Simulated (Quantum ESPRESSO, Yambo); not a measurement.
# SnTe (puckered monolayer (GeS type)): G0W0 with Yambo, start to end, part 3 of 3

Aim: the G0W0 gap of SnTe (puckered monolayer (GeS type)) on PBE, step by step.

Quantum ESPRESSO 7.5 and Yambo 5.3.0; PBE and many-body steps on it, plane waves. Known limits of the many-body steps: not at the basis limit; no spin-orbit coupling.

So far. Step 3 (Bands along the symmetry lines): The gap is 0.796 eV, −0.089 eV from the run before at this level. Step 4 (Empty states on the mesh, 4×4×1 mesh, 134 bands): On this mesh the gap is 1.445 eV. The earlier step found 0.885 eV, so this mesh misses an edge.

## (6) Screening and self-energy, 4×4×1 mesh, 134 bands, screening to 88.4 eV

Now the one-shot GW correction: screening in the RPA, then the self-energy of the levels asked for.

This step: G0W0 on PBE, plane waves, norm-conserving pseudopotentials.

File gw1.in:

```
HF_and_locXC
gw0
dyson
ppa
em1d
rim_cut
rim_w
RandQpts= 3000000
RandGvec= 100 RL
CUTGeo= "slab z"
RandGvecW= 9 RL
EXXRLvcs= 88 Ry
VXCRLvcs= 352 Ry
Chimod= "HARTREE"
% BndsRnXp
 1 | 134 |
%
NGsBlkXp= 6.5 Ry
% LongDrXp
 1 | 1 | 0 |
%
% GbndRnge
 1 | 134 |
%
DysSolver= "n"
ExtendOut
PPAPntXp= 27.21138 eV
% QPkrange
 7 | 7 | 45 | 48 |
 3 | 3 | 45 | 48 |
 1 | 1 | 45 | 48 |
%
```

Started as:

```bash
$ OMP_NUM_THREADS=2 mpirun -n 2 yambo -F gw1.in -J gw1 -C gw1 > gw1.log
```

The log of the run:

```text
 Yambo, version 5.3.0

 [02] CORE Variables Setup
 =========================

  [... cell, symmetries and grids as in the set-up ...]

  [02.05] Energies & Occupations
  ==============================

  [X] === General ===
  [X] Electronic Temperature                        :  0.000000  0.000000 [eV K]
  [X] Bosonic    Temperature                        :  0.000000  0.000000 [eV K]
  [X] Finite Temperature mode                       : no
  [X] El. density                                   :  0.29382E+24 [cm-3]
  [X] Fermi Level                                   :  1.552757 [eV]

  [X] === Gaps and Widths ===
  [X] Conduction Band Min                           :  1.444995 [eV]
  [X] Valence Band Max                              :  0.000000 [eV]
  [X] Filled Bands                                  :   46
  [X] Empty Bands                                   :   47  134
  [X] Direct Gap                                    :  1.507537 [eV]
  [X] Direct Gap localized at k                     :   7
  [X] Indirect Gap                                  :  1.444995 [eV]
  [X] Indirect Gap between kpts                     :   7   3
  [X] Last valence band width                       :  1.514044 [eV]
  [X] 1st conduction band width                     :  1.556839 [eV]

 [03] Transferred momenta grid and indexing
 ==========================================

 IBZ Q-points                                      :   9
 BZ  Q-points                                      :  16

 K/Q-points units:
 rlu = crystal or reduced units; cc = cartesian coordinates; iku = interal k-units

 Q [1]          [rlu]:  0.000000  0.000000  0.000000
 Q [2]          [rlu]:  0.000000  0.250000  0.000000
 Q [3]          [rlu]:  0.000000 -0.500000  0.000000
 Q [4]          [rlu]:  0.250000  0.000000  0.000000
 Q [5]          [rlu]:  0.250000  0.250000  0.000000
 Q [6]          [rlu]:  0.250000 -0.500000  0.000000
 Q [7]          [rlu]: -0.500000  0.000000  0.000000
 Q [8]          [rlu]: -0.500000  0.250000  0.000000
 Q [9]          [rlu]: -0.500000 -0.500000  0.000000

 [04] Coloumb potential Random Integration (RIM)
 ===============================================

 Performing RIM of v_slab

  [04.01] RIM initialization
  ==========================

  * Diagonal components only detected *

  8 x (sBL volume)        :  0.058695 [a.u.]
  sBZ random points       :  3000000
  Points outside the sBZ  :  24001885
  RL volume               :  0.117390 [a.u.]
  Integrated volume       :  0.117381 [a.u.]

  [04.02] RIM integrals
  =====================

  Gamma point sphere radius             :  0.045904 [a.u.]
  Points outside the sphere             :  2398726
  [Int_sBZ(q=0) 1/q^2]*(Vol_sBZ)^(-1/3) =:  7.541719
                                 should be <:  7.795600

  Summary of Coulomb integrals for non-metallic bands |Q|[au] RIM/Bare

  Q [1] 0.100000E-4 0.967433 * Q [4] 0.180835 1.023651
  Q [2] 0.183037 1.030933 * Q [5] 0.257302 1.054942
  Q [7] 0.361671 1.032249 * Q [3] 0.366075 1.034163
  Q [8] 0.405350 1.029966 * Q [6] 0.408304 1.030978
  Q [9] 0.514603 1.021099
  Non-periodic chartesian directions : none
  Optical renormalization            :  28.34589 [au]
  Polarizability dimension           : length

 [05] Coloumb potential CutOffslab
 =================================

 Cut directionsZ
 Slab Cutoff:Z
 Symmetry test passed : yes

 [06] Dipoles
 ============

  [06.01] Setup: observables and procedures
  =========================================

  [WARNING] [x,Vnl] slows the Dipoles computation. To neglect it rename the ns.kb_pp file

 [07] Dynamic Dielectric Matrix (PPA)
 ====================================

 [WR./gw1//ndb.pp]---------------------------------------------------------------
  Brillouin Zone Q/K grids (IBZ/BZ)                :   9  16   9  16
  RL vectors                                       :   34521 [WF]
  Coulomb cutoff potential                         : slab z
  Electronic Temperature                           :  0.000000 [K]
  Bosonic    Temperature                           :  0.000000 [K]
  PPA    diel. fun.  energies                      : Perdew, Burke & Ernzerhof(X)+Perdew, Burke & Ernzerhof(C)
  wavefunctions                                    : Perdew, Burke & Ernzerhof(X)+Perdew, Burke & Ernzerhof(C)
  Global Gauge                                     : length
  X matrix size                                    :   543
  X band range                                     :    1  134
  X e/h energy range                               : -1.000000 -1.000000 [eV]
  X Time ordering                                  : R
  X Hxc Kernel                                     : HARTREE
  X Drude frequency                                :  0.000000  0.000000
  X poles                                          :  100.0000 [o/o]
  RL vectors in the sum                            :   34521
  [r,Vnl] included                                 : yes
  Field direction                                  :  0.707107E-5  0.707107E-5   0.00000
  BZ energy Double Grid                            : no
  BZ energy DbGd points                            : 0
  BZ Q point size factor                           : -1.000000
  X Optical Averaged directions                    : none

 [08] Local Exchange-Correlation + Non-Local Fock
 ================================================

 [VXC] Plane waves :  235645
 [EXS] Plane waves :  29465

 QP @ state[ 1 ] K range:  1  1
 QP @ state[ 1 ] b range:   45   48
 QP @ state[ 2 ] K range:  3  3
 QP @ state[ 2 ] b range:   45   48
 QP @ state[ 3 ] K range:   7   7
 QP @ state[ 3 ] b range:   45   48

 [xc] Functional : Perdew, Burke & Ernzerhof(X)+Perdew, Burke & Ernzerhof(C)
 [xc] LIBXC used to calculate xc functional
  PP Number of Atomic Species                      :  2
  NLCC RL compoments                               :  235645
  PP Number of Atomic Species                      :  2
  NLCC RL compoments                               :  235645

 [xc] E_xc :  -76.39638 [Ha]
      E_xc :  -152.7928 [Ry]

  Local XC kind (lXC) : Perdew, Burke & Ernzerhof(X)+Perdew, Burke & Ernzerhof(C)
  Non-Local XC kind (nlXC) : Hartree-Fock

  Corrections @ K [1] :  [eV]
 <45|nlXC|45> = -14.06551 -0.97921E-17 <45|lXC|45> = -12.04170  0.000000
 <46|nlXC|46> = -13.88606 -0.60854E-17 <46|lXC|46> = -12.12379 -0.29503E-17
 <47|nlXC|47> = -5.482932 -0.42098E-17 <47|lXC|47> = -8.884267  0.18882E-15
 <48|nlXC|48> = -5.044663 -0.22703E-17 <48|lXC|48> = -8.685883 -0.37763E-15

  Corrections @ K [3] :  [eV]
 <45|nlXC|45> = -12.28866 -0.50713E-17 <45|lXC|45> = -11.84885  0.23602E-16
 <46|nlXC|46> = -12.28857 -0.31212E-17 <46|lXC|46> = -11.84878 -0.47204E-16
 <47|nlXC|47> = -8.218522 -0.73133E-17 <47|lXC|47> = -11.16806 -0.14161E-15
 <48|nlXC|48> = -8.218318 -0.24272E-17 <48|lXC|48> = -11.16790  0.000000

  Corrections @ K [7] :  [eV]
 <45|nlXC|45> = -12.24692 -0.30946E-17 <45|lXC|45> = -11.91386  0.000000
 <46|nlXC|46> = -12.24685 -0.24958E-17 <46|lXC|46> = -11.91382 -0.11801E-15
 <47|nlXC|47> = -8.597090 -0.18686E-18 <47|lXC|47> = -11.50099 -0.35403E-16
 <48|nlXC|48> = -8.597014  0.19470E-17 <48|lXC|48> = -11.50093  0.000000

 [09] Dyson equation: Newton solver
 ==================================

  [09.01] RIM-W interpolation
  ===========================

  [WARNING] RIM-W works only for 2D semiconductors with slab cutoff
  Found compatible q grid: 2D
  q_min[ 1 ]:  0.250000  0.000000  0.000000 [rlu]
   0.250000  0.000000  0.000000 [iku]
  q_min[ 2 ]:  0.000000  0.250000  0.000000 [rlu]
   0.000000  0.250000  0.000000 [iku]
  G-vectors :   9
  G-vectors loaded:   95
  Number of interpolated frequencies:  2

  Evaluating coefficients q = 0
  Evaluating coefficients q = 0

  [09.02] RIM-W integrals
  =======================

  8 x (sBL volume)        :  0.058695 [a.u.]
  sBZ random points       :  3000000
  Points outside the sBZ  :  24001885
  RL volume               :  0.117390 [a.u.]
  Integrated volume       :  0.117381 [a.u.]

  [09.03] RIM integrals
  =====================

  Comparison between head Wc = W - v averages: < Wc > [au] RIM-W/RIM

   < -Wc [Q = 1] > 0.522385E-1 0.126014E-3 * < -Wc [Q = 2] > 0.007094 0.006921
   < -Wc [Q = 3] > 0.001255 0.001225 * < -Wc [Q = 4] > 0.007233 0.007068
   < -Wc [Q = 5] > 0.003138 0.002957 * < -Wc [Q = 6] > 0.921867E-3 0.900748E-3
   < -Wc [Q = 7] > 0.001291 0.001261 * < -Wc [Q = 8] > 0.938119E-3 0.916811E-3
   < -Wc [Q = 9] > 0.470859E-3 0.459547E-3

  Comparison between head Wc = W - v averages: < Wc > [au] RIM-W/RIM

   < -Wc [G = 1,G`=0] > 0.522385E-1 0.126014E-3 * < -Wc [G = 2,G`=0] >-0.001891 0.000000
   < -Wc [G = 3,G`=0] >-0.001891 0.000000 * < -Wc [G = 4,G`=0] >-0.494165E-4  0.00000
   < -Wc [G = 5,G`=0] >-0.494165E-4  0.00000 * < -Wc [G = 6,G`=0] > 0.177998E-3  0.00000
   < -Wc [G = 7,G`=0] > 0.177999E-3  0.00000 * < -Wc [G = 8,G`=0] >-0.32589E-10  0.0000
   < -Wc [G = 9,G`=0] >-0.16906E-09  0.0000

 [10] G0W0 (W PPA)
 =================

 [  GW  ] Bands range     :    1  134
 [GW/PPA] G damping       :  0.100000 [eV]

 QP @ state[ 1 ] K range:  1  1
 QP @ state[ 1 ] b range:   45   48
 QP @ state[ 2 ] K range:  3  3
 QP @ state[ 2 ] b range:   45   48
 QP @ state[ 3 ] K range:   7   7
 QP @ state[ 3 ] b range:   45   48

  Sc/G bands                                       :    1  134
  Sc/G damping                                     :  0.100000 ev
  Sc bands terminator                              : no
  Sx RL components                                 :  29465

  QP @ state[ 1 ] K range                          :  1  1
  QP @ state[ 1 ] b range                          :   45   48
  QP @ state[ 2 ] K range                          :  3  3
  QP @ state[ 2 ] b range                          :   45   48
  QP @ state[ 3 ] K range                          :   7   7
  QP @ state[ 3 ] b range                          :   45   48
  GF energies kind                                 : Perdew, Burke & Ernzerhof(X)+Perdew, Burke & Ernzerhof(C)
  GF WF`s kind                                     : Perdew, Burke & Ernzerhof(X)+Perdew, Burke & Ernzerhof(C)
  Xs energies kind                                 : Perdew, Burke & Ernzerhof(X)+Perdew, Burke & Ernzerhof(C)
  Xs WF`s kind                                     : Perdew, Burke & Ernzerhof(X)+Perdew, Burke & Ernzerhof(C)

 [14] Game Over & Game summary
```

This step gave:

| Item | Value |
| --- | --- |
| G0W0 gap on the points computed | 1.908 eV |
| starting gap on the mesh | 1.445 eV |
| k of the valence top | -0.5, 0, 0 |
| k of the conduction bottom | 0, -0.5, 0 |
| least direct G0W0 gap on the computed points | 2.004 eV |
| Z at the valence top | 0.6839 |
| Z at the conduction bottom | 0.6786 |

The gap on the mesh goes from 1.44 eV to 1.91 eV, a correction of +0.46 eV. The start differs from the 0.88 eV found before because the two sample other k points.

Limits: finite bands, cutoff and mesh; no spin-orbit coupling. v1 is the top filled band, c1 the lowest empty one. Levels before and after the correction, in eV, zero at the valence-band top of each column:

|  | conduction bottom | valence top |
| --- | --- | --- |
| Kohn-Sham | 1.45 | 0.00 |
| G0W0 | 1.91 | 0.00 |

|  | level | energy (eV) |
| --- | --- | --- |
| Kohn-Sham | (0 -0.5 0) v2-v1 | -0.080 |
| Kohn-Sham | (0 -0.5 0) c1-c2 | 1.445 |
| Kohn-Sham | (-0.5 0 0) v2-v1 | 0.000 |
| Kohn-Sham | (-0.5 0 0) c1-c2 | 1.508 |
| G0W0 | (0 -0.5 0) v2-v1 | -0.104 |
| G0W0 | (0 -0.5 0) c1-c2 | 1.908 |
| G0W0 | (-0.5 0 0) v2-v1 | 0.000 |
| G0W0 | (-0.5 0 0) c1-c2 | 2.004 |

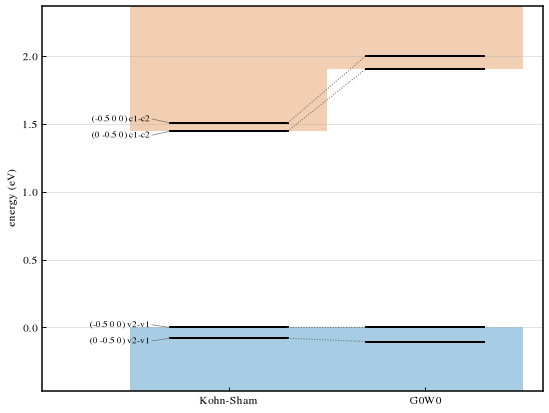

Levels before and after the correction. Shaded: valence and conduction bands.

## (7) Where the time went

Times are wall times on the hardware named with each run, good to a factor of about two.

| step | time | memory (GiB) |
| --- | --- | --- |
| ground state | 3.3 min | 1.9 |
| bands along the symmetry lines | 49 s | 1.2 |
| empty states on the mesh | 2 min | 1.9 |

## (8) Outcome

```
PBE gap                              : 0.80 eV, indirect (only 42 meV under the direct gap)
G0W0 gap on the mesh                 : 1.91 eV
G0W0 gap over the zone (rigid shift) : 1.26 eV
GW settings                          : 4×4×1 mesh, 134 bands, screening to 88.4 eV, Godby-Needs plasmon pole
known limits                         : not at the basis limit; no spin-orbit coupling
```

**Reading.** G0W0 moves the gap on the mesh from 1.44 eV to 1.91 eV (+0.46 eV), with Z of 0.68 and 0.68 at the edges. The mesh misses the band edges by 0.65 eV in all; a rigid shift gives 1.26 eV for the zone. Only 3 of the mesh's irreducible points were corrected, so a valley elsewhere could overtake. The dearest step here is «screening and self-energy». Against experiment, by G0W0@PBE: the gap of 1.26 eV lies −0.41 eV from the measured 1.67 eV (electronic, 1.8 K, on graphene on 6H-SiC(0001), 2021). The computed sheet is free-standing; a substrate or cover screens it further and lowers both gap and binding, while the exciton line moves little. The calculation has static nuclei and no excitons; a measured gap holds zero-point and thermal motion, which mostly lowers it. With atoms this heavy the missing spin-orbit coupling can matter too. Bands and cutoff are finite, so the gap is not at the basis limit. The miss can reach some tenths of an eV and take either sign; the mesh is an error of its own. In the G0W0 run levels were corrected at 3 k points alone, so a gap called «on the mesh» is the least over those, and an edge elsewhere would be missed. A denser mesh or path gives a starting gap of 0.80 eV: the GW mesh misses a band edge, so its gaps are not the fundamental one.

[Paths, hosts, dates, memory and timing lines, banners, echoed tables and standing remarks are left out of the program output.]

[Logs are printed without paths, hosts, clocks, repeated set-up lines and the standing remarks that a program may print on its own settings, such as how far it seeks lower states.]

[Runs of the session that timed out or met a known fault of the program may be left out.]

[Hosts, paths, dates, database ids (printed as entryN), source tags and the programs' standing remarks are cut or masked in the printed files.]
